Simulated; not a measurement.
# C2H2FNO: molecular dynamics, part 2 of 2

Aim: follow the molecule's vibrations and see whether its bonds hold. The start is relaxed first. Runs: 120 steps of 3 fs under a Nosé-Hoover thermostat at 500 K; 150 steps of 0.5 fs under a Nosé-Hoover thermostat at 700 K. SMILES of the start: N=C(F)C=O.

RKS B3LYP-D4/def2-SVP. The steps go on from the part before.

**6. Run 2**

150 steps of 0.5 fs under a Nosé-Hoover thermostat at 700 K, starting from the last frame of an earlier run, with new velocities.

The input, input.yaml:

```yaml
crystal:
  periodic: [false, false, false]
  atoms:
    - { symbol: "N", position_ang: [-0.930017, -0.388481, -0.105433] }
    - { symbol: C, position_ang: [-0.172319, 0.030021, 0.677817] }
    - { symbol: F, position_ang: [0.88764, 0.850958, 2.493901] }
    - { symbol: C, position_ang: [1.047507, 0.517698, 1.241138] }
    - { symbol: O, position_ang: [2.049166, 0.578753, 0.554719] }
    - { symbol: H, position_ang: [-1.780825, 0.168909, 3.869726] }
    - { symbol: H, position_ang: [-18.935591, -15.782928, -68.445224] }
basis:
  gaussian: { orbitals: def2-SVP }
hamiltonian:
  xc: b3lyp
  dispersion: d4
md:
  timestep: 0.5
  n_steps: 150
  ensemble: nvt_nose_hoover
  temperature: 700.0
  initial_velocities: maxwell_boltzmann
  seed: 608398
scf:
  lower_state_search: "off"
```

Launch:

```console
dft run input.yaml --threads 1 --pin off --max-ram 2048MiB --backend cpu --events-out ev --progress --plain --runs-dir out
```

What it wrote, cut to the lines that bear on the results:

```text
Warning: RAYON_NUM_THREADS=1 ignored (pool sized by the plan → 1); use --threads N
[...]
Functional definition: B3LYP
[...]
875 factors; integrals over basis functions are off by at most 3.0e-4 eV
[...]
mean field -8344.21298488 eV, -306.6441712836 hartree, gradient 2.7e-6 eV, S^2 0.000000; 0 other end points of the search recorded, 0 dependent functions left out
[...]
reference -8344.21334458 eV, -306.6441845024 hartree; 19, 19 occupied and 61, 61 virtual orbitals, 875 factors
md step     0: t =     0.00 fs  T =   700.0 K  F+E_penalty+E_count = -8344.35916794 eV  E_kin = 0.452410 eV  conserved = -8343.90675794 eV  (67 SCF iters)
[...]
md step    19: t =     9.50 fs  T =   695.6 K  F+E_penalty+E_count = -8344.35665093 eV  E_kin = 0.449572 eV  conserved = -8343.90699196 eV  (27 SCF iters, 3 dispersion substeps)
[...]
md step    38: t =    19.00 fs  T =   724.3 K  F+E_penalty+E_count = -8344.37510785 eV  E_kin = 0.468089 eV  conserved = -8343.90687308 eV  (27 SCF iters, 3 dispersion substeps)
[...]
md step    57: t =    28.50 fs  T =   607.9 K  F+E_penalty+E_count = -8344.30009394 eV  E_kin = 0.392870 eV  conserved = -8343.90709425 eV  (27 SCF iters, 3 dispersion substeps)
[...]
md step    74: t =    37.00 fs  T =   682.9 K  F+E_penalty+E_count = -8344.34761509 eV  E_kin = 0.441330 eV  conserved = -8343.90713344 eV  (27 SCF iters, 3 dispersion substeps)
md step    75: t =    37.50 fs  T =   697.0 K  F+E_penalty+E_count = -8344.35669047 eV  E_kin = 0.450486 eV  conserved = -8343.90715314 eV  (27 SCF iters, 3 dispersion substeps)
```

**7. The log goes on: dynamics from the last frame of an earlier run**

The log, continued, cut to the lines that bear on the results:

```text
md step    76: t =    38.00 fs  T =   704.6 K  F+E_penalty+E_count = -8344.36145173 eV  E_kin = 0.455373 eV  conserved = -8343.90712962 eV  (27 SCF iters, 3 dispersion substeps)
[...]
md step    94: t =    47.00 fs  T =   933.9 K  F+E_penalty+E_count = -8344.50763075 eV  E_kin = 0.603547 eV  conserved = -8343.90696380 eV  (27 SCF iters, 3 dispersion substeps)
[...]
md step   112: t =    56.00 fs  T =   916.4 K  F+E_penalty+E_count = -8344.49679165 eV  E_kin = 0.592250 eV  conserved = -8343.90704663 eV  (26 SCF iters, 3 dispersion substeps)
[...]
md step   130: t =    65.00 fs  T =   705.3 K  F+E_penalty+E_count = -8344.36280717 eV  E_kin = 0.455825 eV  conserved = -8343.90697533 eV  (27 SCF iters, 3 dispersion substeps)
[...]
Total energy: -8344.30461551 eV, -306.6475386473 hartree
Atom 0 at    -1.321249    -0.151012     0.672010 Å, force    -1.249234    -0.515353    -0.204844 eV/Å
Atom 1 at    -0.180702    -0.150835     0.815844 Å, force     2.147998     0.827348    -0.151288 eV/Å
Atom 2 at     1.134151     0.938337     2.258870 Å, force     0.506562    -0.037235     0.211162 eV/Å
Atom 3 at     1.198039     0.430840     1.021614 Å, force    -3.248318    -0.191693     1.820866 eV/Å
Atom 4 at     2.070749     0.605019     0.289907 Å, force     1.828593    -0.095824    -1.667148 eV/Å
Atom 5 at    -3.634953    -2.228766     2.076488 Å, force     0.014342     0.012704    -0.009010 eV/Å
Atom 6 at   -18.327477   -15.558871   -67.851249 Å, force     0.000058     0.000053     0.000261 eV/Å
Dipole moment:     0.328571     0.073568     0.753856 e Å
Checks for a lower state left out: stability, starts, cluster_reference, orbital_swaps, neighbouring_geometries, increment
```

Wall time 4.1 min (1 thread of an Arm CPU, shared host); peak memory 0.29 GiB.

**8. The trajectory**

One step in 6; energies are changes from step 0:

| time (fs) | T (K) | potential energy change (meV/atom) | conserved energy change (meV/atom) |
| --- | --- | --- | --- |
| 0.0 | 700 | 0.0 | 0.00 |
| 3.0 | 751 | -4.8 | -0.06 |
| 6.0 | 649 | 4.7 | 0.02 |
| 9.0 | 684 | 1.5 | -0.03 |
| 12.0 | 718 | -1.7 | -0.02 |
| 15.0 | 720 | -1.9 | -0.02 |
| 18.0 | 717 | -1.6 | -0.01 |
| 21.0 | 720 | -1.9 | -0.05 |
| 24.0 | 583 | 10.8 | 0.01 |
| 27.0 | 573 | 11.7 | -0.01 |
| 30.0 | 600 | 9.2 | -0.04 |
| 33.0 | 522 | 16.5 | 0.03 |
| 36.0 | 637 | 5.9 | -0.03 |
| 39.0 | 704 | -0.2 | -0.03 |
| 42.0 | 738 | -3.2 | 0.02 |
| 45.0 | 922 | -20.2 | -0.07 |
| 48.0 | 917 | -19.6 | -0.01 |
| 51.0 | 915 | -19.4 | -0.01 |
| 54.0 | 940 | -21.8 | -0.03 |
| 57.0 | 883 | -16.6 | -0.03 |
| 60.0 | 784 | -7.5 | 0.01 |
| 63.0 | 771 | -6.6 | -0.04 |
| 66.0 | 653 | 4.3 | 0.00 |
| 69.0 | 607 | 8.4 | 0.02 |
| 72.0 | 709 | -1.1 | -0.07 |
| 75.0 | 611 | 7.8 | 0.01 |

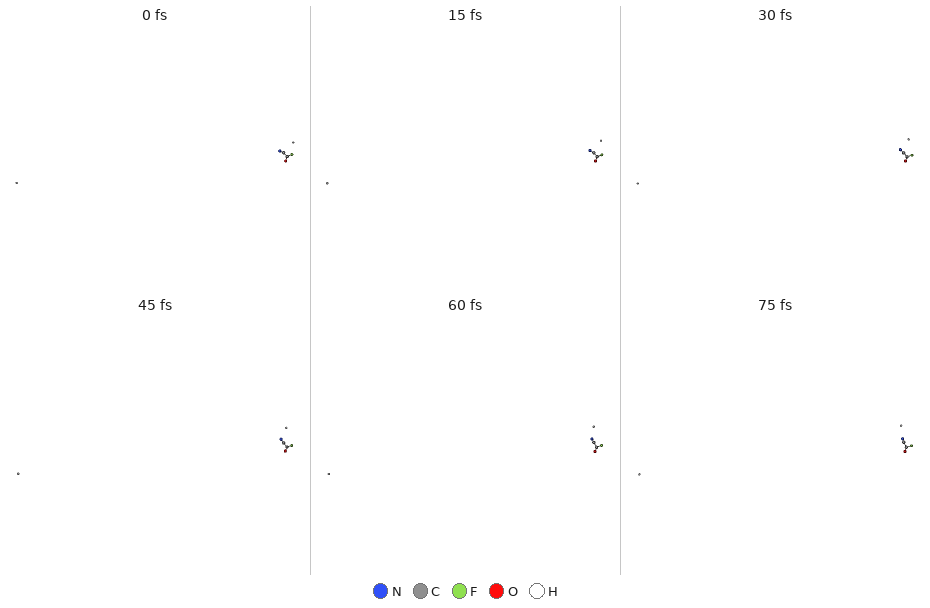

Six frames of the run, seen from a chosen angle. Sticks join atoms within a bonding distance in each frame.

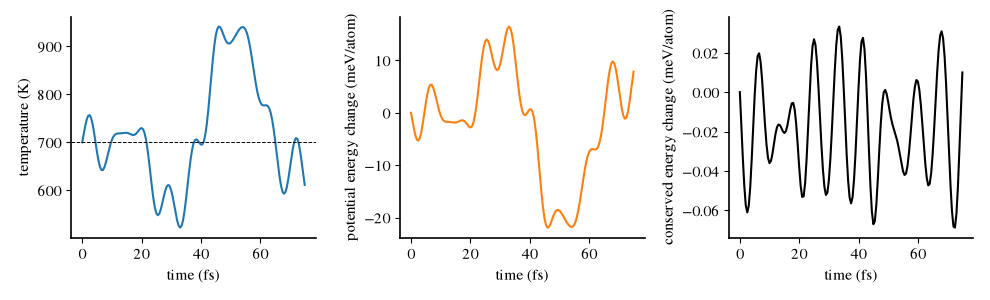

Time series of the run, each on its own scale. The dashed line is the set temperature.

**9. Snapshots as a file**

Positions (Å) and forces (eV/Å):

```xyz
7
time_fs=9.5 T=696 dE=0.0025
N    -0.950   -0.438   -0.013   -0.356    0.311    0.469
C    -0.217    0.130    0.687   -1.105   -0.976   -1.707
F     0.952    0.840    2.478    0.477    0.266   -0.177
C     1.052    0.559    1.167   -0.908    0.036    2.286
O     2.033    0.546    0.547    1.875    0.359   -0.854
H    -2.055   -0.149    3.688    0.017    0.004   -0.017
H   -18.859  -15.755  -68.371    0.000    0.000    0.000
7
time_fs=19.0 T=724 dE=-0.0159
N    -1.022   -0.488    0.076   -1.525   -0.633   -0.748
C    -0.281    0.192    0.627    2.349    0.709    1.055
F     1.036    0.843    2.463   -0.298    0.286    0.421
C     1.051    0.593    1.178    0.679   -0.707   -1.354
O     2.058    0.534    0.533   -1.218    0.340    0.637
H    -2.315   -0.464    3.493    0.013    0.005   -0.012
H   -18.782  -15.726  -68.296    0.000    0.000    0.000
7
time_fs=28.0 T=599 dE=0.0647
N    -1.114   -0.516    0.163    1.532    2.008    0.757
C    -0.286    0.223    0.574   -0.307   -1.819    0.330
F     1.103    0.856    2.459   -0.918   -0.016   -0.338
C     1.068    0.591    1.154   -0.780   -0.241    0.014
O     2.059    0.537    0.527    0.464    0.065   -0.750
H    -2.551   -0.758    3.297    0.009    0.003   -0.013
H   -18.709  -15.700  -68.225    0.000    0.000    0.000
7
time_fs=37.5 T=697 dE=0.0025
N    -1.174   -0.471    0.276    0.659    0.910   -0.009
C    -0.252    0.184    0.568   -0.343   -0.864    0.983
F     1.135    0.869    2.439   -1.194   -0.246   -0.962
C     1.060    0.572    1.117    1.040    0.187    0.541
O     2.064    0.545    0.492   -0.173    0.010   -0.537
H    -2.792   -1.067    3.079    0.010    0.003   -0.017
H   -18.632  -15.671  -68.150    0.000    0.000    0.000
7
time_fs=47.0 T=934 dE=-0.1485
N    -1.212   -0.387    0.382   -1.859   -0.773   -0.692
C    -0.214    0.103    0.641    1.767    0.846    1.162
F     1.116    0.873    2.384   -0.295    0.202    0.461
C     1.098    0.558    1.111    0.923   -0.471   -1.314
O     2.073    0.555    0.425   -0.548    0.189    0.401
H    -3.024   -1.373    2.847    0.013    0.007   -0.018
H   -18.555  -15.643  -68.075    0.000    0.000    0.000
7
time_fs=56.0 T=916 dE=-0.1376
N    -1.264   -0.305    0.468    1.656    0.398    0.465
C    -0.175    0.024    0.750   -2.060   -0.585   -1.079
F     1.087    0.885    2.345    0.845    0.383    0.271
C     1.158    0.521    1.066   -1.441   -0.461    0.686
O     2.087    0.572    0.358    0.984    0.254   -0.325
H    -3.234   -1.658    2.612    0.017    0.011   -0.018
H   -18.482  -15.616  -68.003    0.000    0.000    0.000
7
time_fs=65.5 T=679 dE=0.0130
N    -1.299   -0.217    0.566    0.485   -0.261    0.234
C    -0.173   -0.070    0.820   -0.597    0.006   -1.221
F     1.089    0.912    2.314    0.961   -0.053   -0.647
C     1.165    0.455    1.033    1.773    0.902   -0.388
O     2.116    0.600    0.294   -2.639   -0.606    2.035
H    -3.442   -1.949    2.350    0.017    0.013   -0.013
H   -18.404  -15.587  -67.927    0.000    0.000    0.000
7
time_fs=75.0 T=611 dE=0.0549
N    -1.321   -0.151    0.672   -1.249   -0.515   -0.205
C    -0.181   -0.151    0.816    2.148    0.827   -0.151
F     1.134    0.938    2.259    0.507   -0.037    0.211
C     1.198    0.431    1.022   -3.248   -0.192    1.821
O     2.071    0.605    0.290    1.829   -0.096   -1.667
H    -3.635   -2.229    2.076    0.014    0.013   -0.009
H   -18.328  -15.559  -67.851    0.000    0.000    0.000
```

Reading of run 2. This run starts from the wreck of the unstable one, so it says nothing of the intended system. Against a set 700 K the second half averages 787 K with a spread of 114 K. The conserved energy strays from its start by at most 0.07 meV/atom, 0.1 % of the mean kinetic energy, so a step of 0.5 fs is short enough over this time. No bond forms or breaks.

**10. Summary of results**

This closing draws on all 2 parts.

```
                                     quantity                                      value
                      relaxation of the start                    7 moves, 0.306 eV lower
                                run 1: length                          120 steps of 3 fs
      run 1: temperature, first and last step                              500 and 675 K
              run 1: temperature, second half            mean 2653 K, from 609 to 9360 K
         run 1: potential energy, second half  +1309 meV/atom from this run's first step
run 1: largest change of the conserved energy                           9688.82 meV/atom
                run 1: bonds formed or broken                                          4
                                run 2: length                        150 steps of 0.5 fs
      run 2: temperature, first and last step                              700 and 611 K
              run 2: temperature, second half              mean 787 K, from 593 to 941 K
         run 2: potential energy, second half     -8 meV/atom from this run's first step
run 2: largest change of the conserved energy                              0.07 meV/atom
                run 2: bonds formed or broken                                          0
```

What this shows: Mean temperatures of the second halves: none that means anything (unstable run), 787 K. Bonds changed in run 1 (an artefact of the unstable or too long step). A run of 75 fs with 7 atoms shows the motion but fixes no equilibrium value. The nuclei move classically, without zero-point motion, which matters most for hydrogen.
